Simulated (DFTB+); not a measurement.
## Run report: C3H2F4, geometry relaxation

System: C3H2F4.
Method: GFN1-xTB, R-SCC, dispersion built in (DFTB+ 25.1).

The geometry comes from this level: PBE0-D4/def2-TZVP.

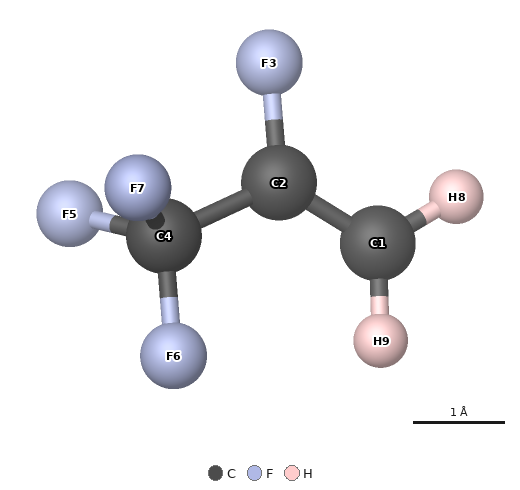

The starting structure (ball-and-stick view, seen at a tilt; atoms are numbered from 1 in the order of the input).

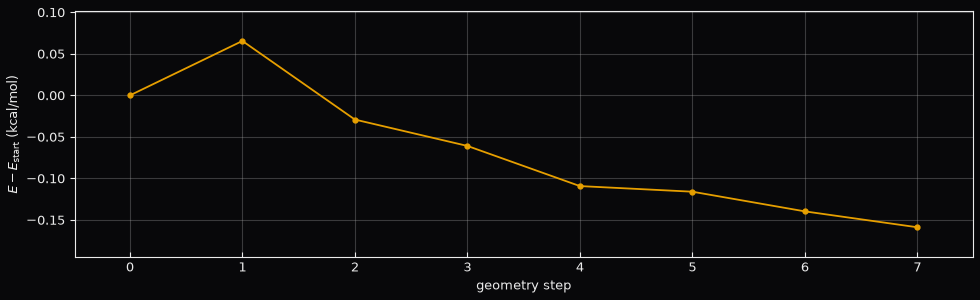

Progress of the relaxation, step by step (steps are counted from 0).

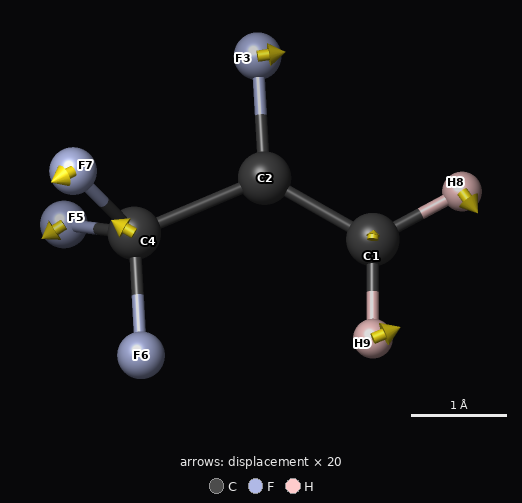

The starting structure with the displacements as yellow arrows, magnified 20 times (ball-and-stick view, seen at a tilt). The two geometries are laid on each other by the best rigid fit. Over 7 geometry steps the energy falls by 0.16 kcal/mol. The largest move after the best rigid fit is that of H9, 0.016 Å. Largest moves by element: H 0.016 Å, F 0.015 Å, C 0.014 Å. Among the contacts that change: C2–C4 1.505 → 1.512 Å, C4–F6 1.332 → 1.337 Å. (Atoms are counted from 1 in the order of the input.)

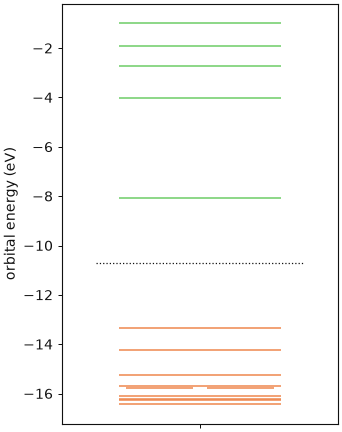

Orbital energies near the frontier; the dotted line parts filled from empty levels, and levels within 0.02 eV of each other stand side by side. Highest filled −13.35 eV, lowest empty −8.06 eV, 5.29 eV apart.

The input and output of the run follow.

Input file (dftb_in.hsd):
```
Geometry = {
  TypeNames = {
    "C" "F" "H"
  }
  TypesAndCoordinates [Angstrom] = {
    1 0.141300 -0.942200 1.073600
    1 -0.034700 -0.525700 -0.161700
    2 -0.225800 -1.353100 -1.186000
    1 -0.050500 0.909300 -0.615200
    2 -1.218900 1.216800 -1.184200
    2 0.143300 1.739700 0.407600
    2 0.905600 1.134000 -1.519800
    3 0.136100 -1.999400 1.302000
    3 0.292200 -0.225700 1.866800
  }
}

Driver = gDIIS {
  MovedAtoms = 1:-1
  MaxForceComponent = 0.001
  MaxSteps = 100
  AppendGeometries = Yes
}

Hamiltonian = xTB {
  Method = "GFN1-xTB"
}

Analysis = {
  PrintForces = Yes
}

Options = {
  WriteResultsTag = Yes
}

InputVersion = 25.1
```

Run as:
```bash
dftb+ > dftb.out
```

The program's output:
```
|  DFTB+ development version (commit: a23bfb2)

Reading input file 'dftb_in.hsd'
Parser version: 14

--------------------------------------------------------------------------------
WARNING!
-> This driver is deprecated and will be removed in future versions.
Please use the GeometryOptimisation driver instead.
Path: dftbplusinput/Driver/gDIIS
Line: 18-23 (File: dftb_in.hsd)

Processed input in HSD format written to 'dftb_pin.hsd'

Starting initialization...
--------------------------------------------------------------------------------
OpenMP threads:              1
Chosen random seed:          538284312
Current stacksize:           unlimited
Mode:                        Modified gDIIS relaxation
WARNING!
-> This geometry optimisation method requires force related energies for accurate minimisation.
Self consistent charges:     Yes
SCC-tolerance:                 0.100000E-04
Max. scc iterations:                    100
Shell resolved Hubbard:      Yes
Spin polarisation:           No
Nr. of up electrons:            21.000000
Nr. of down electrons:          21.000000
Periodic boundaries:         No
Electronic solver:           Relatively robust
Mixer:                       Broyden mixer
Mixing parameter:                  0.200000
Nr. of chrg. vec. in memory:            100
Max. SCC-cycles:                        100
Nr. of moved atoms:                       9
Max. nr. of geometry steps:             100
Force tolerance:               0.100000E-02
tblite library version:      0.3.0
-> parametrization:          GFN1-xTB
-> repulsion:                Yes
-> dispersion:               Yes
-> halogen bonding:          Yes
-> electrostatics:           Yes
   -> isotropic:             Yes
   -> anisotropic:           No
   -> third-order:           Yes
Electronic temperature:              0.950045E-03 H      0.258520E-01 eV
Initial charges:             Set automatically (system chrg:   0.000E+00)
Included shells:             C:  s, p
                             F:  s, p
                             H:  s, s2
Extra options:
                             Mulliken analysis
Force type                   original

--------------------------------------------------------------------------------

***  Geometry step: 0

 iSCC Total electronic   Diff electronic      SCC error
    1   -0.27777279E+02    0.00000000E+00    0.12825583E+01
    2   -0.28000904E+02   -0.27777279E+02    0.90242591E+00
    3   -0.28058759E+02   -0.22362539E+00    0.73286351E+00
    4   -0.28097682E+02   -0.57854874E-01    0.31095535E+00
    5   -0.28100282E+02   -0.38922865E-01    0.53511552E-01
    6   -0.28101498E+02   -0.25996944E-02    0.37172722E-01
    7   -0.28101791E+02   -0.12164275E-02    0.37483299E-02
    8   -0.28101781E+02   -0.29253732E-03    0.80659591E-02
    9   -0.28101794E+02    0.98337260E-05    0.19209991E-02
   10   -0.28101794E+02   -0.13528320E-04    0.23562804E-02
   11   -0.28101795E+02    0.41439844E-06    0.90957826E-03
   12   -0.28101795E+02   -0.88903949E-06    0.19936723E-03
   13   -0.28101795E+02   -0.13804148E-06    0.19671490E-04
   14   -0.28101795E+02   -0.71165935E-08    0.26829993E-05

Total Energy:                      -27.9643417582 H         -760.9485 eV
Extrapolated to 0K:                -27.9643417582 H         -760.9485 eV
Total Mermin free energy:          -27.9643417582 H         -760.9485 eV
Force related energy:              -27.9643417582 H         -760.9485 eV

Maximal force component:             0.623049E-02
Averaged force norm:                 0.299302E-02

--------------------------------------------------------------------------------

***  Geometry step: 1

 iSCC Total electronic   Diff electronic      SCC error
    1   -0.28101831E+02    0.00000000E+00    0.18487103E-02
    2   -0.28101832E+02   -0.35655558E-04    0.13440265E-02
    3   -0.28101833E+02   -0.14882916E-05    0.59297800E-03
    4   -0.28101833E+02   -0.78325524E-06    0.30955097E-03
    5   -0.28101833E+02   -0.27331186E-07    0.45246709E-04
    6   -0.28101833E+02    0.32862602E-11    0.32484188E-05

Total Energy:                      -27.9642373597 H         -760.9456 eV
Extrapolated to 0K:                -27.9642373597 H         -760.9456 eV
Total Mermin free energy:          -27.9642373597 H         -760.9456 eV
Force related energy:              -27.9642373597 H         -760.9456 eV

Maximal force component:             0.955607E-02
Averaged force norm:                 0.451416E-02

--------------------------------------------------------------------------------

***  Geometry step: 2

 iSCC Total electronic   Diff electronic      SCC error
    1   -0.28101583E+02    0.00000000E+00    0.40038481E-02
    2   -0.28101591E+02    0.24971472E-03    0.29074602E-02
    3   -0.28101594E+02   -0.74205182E-05    0.13713932E-02
    4   -0.28101594E+02   -0.36730171E-05    0.69958522E-03
    5   -0.28101594E+02   -0.18039423E-06    0.10170547E-03
    6   -0.28101594E+02   -0.61287153E-09    0.69645846E-05

Total Energy:                      -27.9643881532 H         -760.9497 eV
Extrapolated to 0K:                -27.9643881532 H         -760.9497 eV
Total Mermin free energy:          -27.9643881532 H         -760.9497 eV
Force related energy:              -27.9643881532 H         -760.9497 eV

Maximal force component:             0.274593E-02
Averaged force norm:                 0.217260E-02

--------------------------------------------------------------------------------

***  Geometry step: 3

 iSCC Total electronic   Diff electronic      SCC error
    1   -0.28102022E+02    0.00000000E+00    0.10691025E-02
    2   -0.28102023E+02   -0.42764826E-03    0.79128914E-03
    3   -0.28102023E+02   -0.60864289E-06    0.35407722E-03
    4   -0.28102023E+02   -0.34110611E-06    0.16988242E-03
    5   -0.28102023E+02   -0.12555301E-07    0.21199745E-04
    6   -0.28102023E+02   -0.50875215E-09    0.55083431E-05

Total Energy:                      -27.9644387500 H         -760.9511 eV
Extrapolated to 0K:                -27.9644387500 H         -760.9511 eV
Total Mermin free energy:          -27.9644387500 H         -760.9511 eV
Force related energy:              -27.9644387500 H         -760.9511 eV

Maximal force component:             0.232591E-02
Averaged force norm:                 0.176839E-02

--------------------------------------------------------------------------------

***  Geometry step: 4

 iSCC Total electronic   Diff electronic      SCC error
    1   -0.28101586E+02    0.00000000E+00    0.61499794E-03
    2   -0.28101586E+02    0.43679706E-03    0.46384762E-03
    3   -0.28101586E+02   -0.61470377E-07    0.25669055E-03
    4   -0.28101586E+02   -0.11123376E-07    0.58254966E-04
    5   -0.28101586E+02   -0.15137083E-08    0.14591183E-04
    6   -0.28101586E+02   -0.60763838E-09    0.47320935E-05

Total Energy:                      -27.9645157658 H         -760.9532 eV
Extrapolated to 0K:                -27.9645157658 H         -760.9532 eV
Total Mermin free energy:          -27.9645157658 H         -760.9532 eV
Force related energy:              -27.9645157658 H         -760.9532 eV

Maximal force component:             0.141836E-02
Averaged force norm:                 0.127332E-02

--------------------------------------------------------------------------------

***  Geometry step: 5

 iSCC Total electronic   Diff electronic      SCC error
    1   -0.28101522E+02    0.00000000E+00    0.54059189E-03
    2   -0.28101522E+02    0.64115079E-04    0.40371167E-03
    3   -0.28101522E+02   -0.79063312E-07    0.16541500E-03
    4   -0.28101522E+02   -0.46759350E-07    0.77871137E-04
    5   -0.28101522E+02   -0.59467453E-09    0.89794024E-05

Total Energy:                      -27.9645265685 H         -760.9535 eV
Extrapolated to 0K:                -27.9645265685 H         -760.9535 eV
Total Mermin free energy:          -27.9645265685 H         -760.9535 eV
Force related energy:              -27.9645265685 H         -760.9535 eV

Maximal force component:             0.131863E-02
Averaged force norm:                 0.111247E-02

--------------------------------------------------------------------------------

***  Geometry step: 6

 iSCC Total electronic   Diff electronic      SCC error
    1   -0.28101386E+02    0.00000000E+00    0.49501626E-03
    2   -0.28101386E+02    0.13649969E-03    0.36098585E-03
    3   -0.28101386E+02   -0.68130596E-07    0.20653222E-03
    4   -0.28101386E+02   -0.27782999E-07    0.87731824E-04
    5   -0.28101386E+02   -0.11593357E-08    0.23196762E-04
    6   -0.28101386E+02   -0.86389562E-09    0.41200174E-05

Total Energy:                      -27.9645643125 H         -760.9545 eV
Extrapolated to 0K:                -27.9645643125 H         -760.9545 eV
Total Mermin free energy:          -27.9645643125 H         -760.9545 eV
Force related energy:              -27.9645643125 H         -760.9545 eV

Maximal force component:             0.105229E-02
Averaged force norm:                 0.964047E-03

--------------------------------------------------------------------------------

***  Geometry step: 7

 iSCC Total electronic   Diff electronic      SCC error
    1   -0.28101129E+02    0.00000000E+00    0.10012175E-02
    2   -0.28101129E+02    0.25685273E-03    0.54482863E-03
    3   -0.28101130E+02   -0.29822215E-06    0.26734919E-03
    4   -0.28101130E+02   -0.16032451E-06    0.98240025E-04
    5   -0.28101130E+02   -0.42804338E-08    0.16678453E-04
    6   -0.28101130E+02   -0.14306067E-09    0.44670178E-05

Total Energy:                      -27.9645948154 H         -760.9553 eV
Extrapolated to 0K:                -27.9645948154 H         -760.9553 eV
Total Mermin free energy:          -27.9645948154 H         -760.9553 eV
Force related energy:              -27.9645948154 H         -760.9553 eV

Maximal force component:             0.810523E-03
Averaged force norm:                 0.634581E-03

Geometry converged

--------------------------------------------------------------------------------
--------------------------------------------------------------------------------
Pre-SCC initialisation                 +       0.02 ( 13.9%)       0.02 (  9.8%)
SCC                                    +       0.09 ( 51.3%)       0.15 ( 64.7%)
Post-SCC processing                    +       0.06 ( 34.0%)       0.06 ( 24.7%)
--------------------------------------------------------------------------------
Missing                                +       0.00 (  0.8%)       0.00 (  0.9%)
Total                                  =       0.17 (100.0%)       0.23 (100.0%)
--------------------------------------------------------------------------------
```

Trajectory as extended XYZ (Å, eV, eV/Å), 8 frames, from step=0 to step=7:
```
9
Properties=species:S:1:pos:R:3 step=0 energy=-760.94850
C     0.1413   -0.9422    1.0736
C    -0.0347   -0.5257   -0.1617
F    -0.2258   -1.3531   -1.1860
C    -0.0505    0.9093   -0.6152
F    -1.2189    1.2168   -1.1842
F     0.1433    1.7397    0.4076
F     0.9056    1.1340   -1.5198
H     0.1361   -1.9994    1.3020
H     0.2922   -0.2257    1.8668
9
Properties=species:S:1:pos:R:3 step=1 energy=-760.94566
C     0.1414   -0.9404    1.0736
C    -0.0346   -0.5255   -0.1613
F    -0.2259   -1.3524   -1.1870
C    -0.0500    0.9088   -0.6117
F    -1.2186    1.2160   -1.1845
F     0.1431    1.7391    0.4066
F     0.9051    1.1332   -1.5199
H     0.1359   -2.0005    1.3009
H     0.2922   -0.2245    1.8665
9
Properties=species:S:1:pos:R:3 step=2 energy=-760.94977
C     0.1413   -0.9445    1.0740
C    -0.0348   -0.5260   -0.1624
F    -0.2257   -1.3531   -1.1852
C    -0.0511    0.9095   -0.6186
F    -1.2188    1.2170   -1.1838
F     0.1436    1.7406    0.4090
F     0.9057    1.1342   -1.5194
H     0.1362   -1.9980    1.3024
H     0.2922   -0.2261    1.8671
9
Properties=species:S:1:pos:R:3 step=3 energy=-760.95114
C     0.1411   -0.9446    1.0728
C    -0.0347   -0.5263   -0.1614
F    -0.2256   -1.3546   -1.1842
C    -0.0515    0.9104   -0.6215
F    -1.2198    1.2185   -1.1837
F     0.1436    1.7407    0.4094
F     0.9068    1.1357   -1.5197
H     0.1365   -1.9978    1.3043
H     0.2922   -0.2283    1.8672
9
Properties=species:S:1:pos:R:3 step=4 energy=-760.95324
C     0.1410   -0.9447    1.0726
C    -0.0349   -0.5254   -0.1628
F    -0.2254   -1.3582   -1.1821
C    -0.0518    0.9122   -0.6242
F    -1.2219    1.2222   -1.1843
F     0.1435    1.7398    0.4086
F     0.9089    1.1392   -1.5210
H     0.1372   -1.9980    1.3088
H     0.2920   -0.2334    1.8675
9
Properties=species:S:1:pos:R:3 step=5 energy=-760.95353
C     0.1410   -0.9451    1.0722
C    -0.0350   -0.5252   -0.1632
F    -0.2254   -1.3588   -1.1817
C    -0.0518    0.9123   -0.6239
F    -1.2219    1.2229   -1.1845
F     0.1434    1.7394    0.4080
F     0.9089    1.1399   -1.5212
H     0.1373   -1.9979    1.3093
H     0.2921   -0.2338    1.8681
9
Properties=species:S:1:pos:R:3 step=6 energy=-760.95456
C     0.1407   -0.9465    1.0707
C    -0.0351   -0.5246   -0.1641
F    -0.2251   -1.3621   -1.1796
C    -0.0520    0.9140   -0.6261
F    -1.2232    1.2263   -1.1850
F     0.1431    1.7384    0.4068
F     0.9102    1.1433   -1.5221
H     0.1380   -1.9974    1.3131
H     0.2921   -0.2376    1.8694
9
Properties=species:S:1:pos:R:3 step=7 energy=-760.95539
C     0.1406   -0.9461    1.0699
C    -0.0354   -0.5254   -0.1655
F    -0.2251   -1.3659   -1.1780
C    -0.0524    0.9137   -0.6285
F    -1.2219    1.2305   -1.1862
F     0.1430    1.7382    0.4061
F     0.9089    1.1476   -1.5228
H     0.1385   -1.9978    1.3164
H     0.2923   -0.2410    1.8717
```

Summary:

- outcome: converged
- Mermin free energy: −27.964595 hartree
- basis functions: 32
- largest force: 0.044 eV/Å
- HOMO: −13.35 eV
- LUMO: −8.06 eV
- dipole moment: 2.57 D
- hardware: 1 thread of Intel Xeon @ 2.50GHz (Skylake/Cascade Lake), 32 GiB of memory available, shared host
- peak memory: 0.071 GiB

Notes:

Settings noted for this run: optimiser.

Time and hardware: the DFTB+ run behind this (9 atoms in its input) took 0.28 s on one thread of Intel Xeon Platinum 8259CL (Skylake/Cascade Lake). The machine was shared with other jobs, which can slow a run.
